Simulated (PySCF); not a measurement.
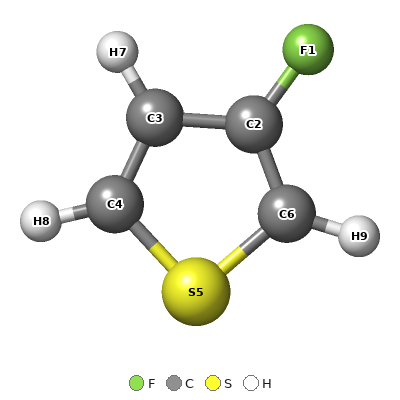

Structure of C₄H₃FS, SMILES Fc1ccsc1.

GIAO shifts, ωB97X-D/pcSseg-1 (IEF-PCM chloroform) in PySCF 2.14.0, at a PBE0-D3(BJ)/def2-SVP geometry (no frequency check), against TMS for ¹³C, CFCl₃ for ¹⁹F and TMS for ¹H computed at the same level (¹⁹F: this reference is a hard case for the method, so all values can be off together by tens of ppm, and differences between signals are safer). fully decoupled, line heights follow the number of nuclei, widths are arbitrary (no quadrupolar broadening); values of one conformer, averaged over methyl-type rotors and exact or near symmetry.

> Which ¹³C signals does it give?

4 signals.


```csv
δ (ppm),nuclei,atoms
168.3,1,C2
137.1,1,C4
124.8,1,C3
114.2,1,C6
```

> Predict the ¹⁹F spectrum.

1 signal.


```csv
δ (ppm),nuclei,atoms
−131.3,1,F1
```

> Which ¹H signals does it give?

3 signals.


```tsv
δ (ppm)	nuclei	atoms
7.33	1	H8
7.09	1	H7
6.86	1	H9
```

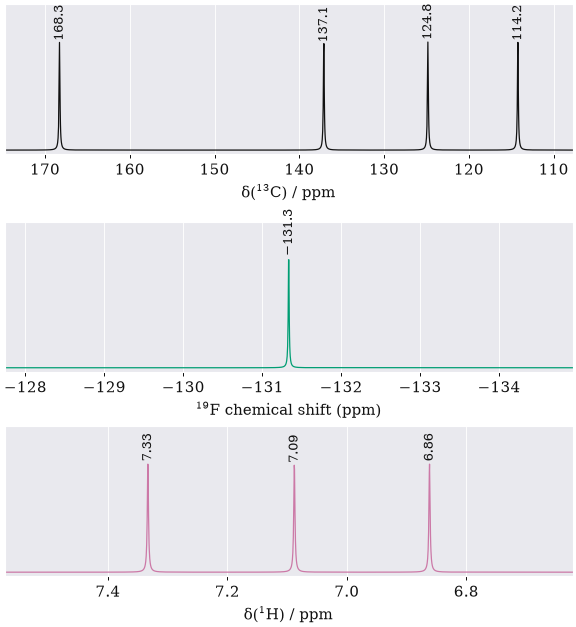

The wB97X-D/pcSseg-1 NMR shielding run behind this (9 atoms in its input) took 29 s on one thread (processor not recorded).
